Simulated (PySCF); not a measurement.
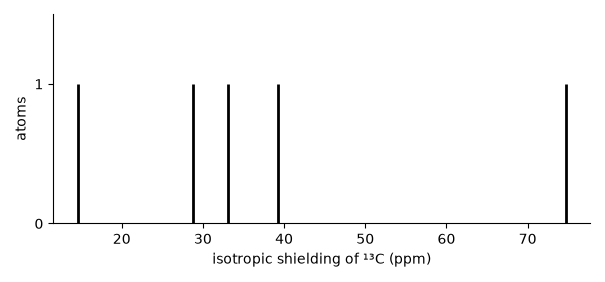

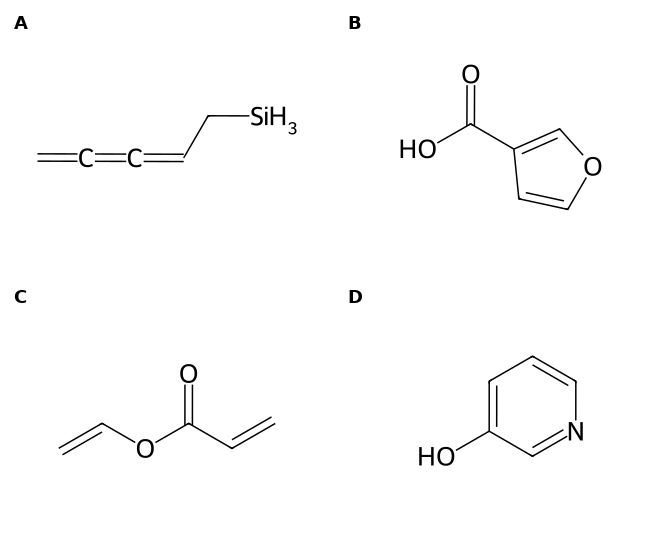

The sticks are computed shieldings of one of the molecules, for one fixed geometry (PBE0-D3(BJ)/def2-SVP) with near-equal lines merged to their mean. Low shielding means a high chemical shift. Method: GIAO LDA/pcSseg-1 NMR shielding, non-relativistic, gas phase (PySCF 2.14.0).

**Which molecule gives this pattern?**

C, `C=COC(=O)C=C`. Its 5 C atoms give lines at 14.6, 28.7, 33.1, 39.2, 74.7 ppm.

Cost: 4 timed runs behind this (LDA/pcSseg-1 NMR shielding; inputs of 12 to 14 atoms) needed 16 to 22 s of wall time each, on one thread (processor not recorded).
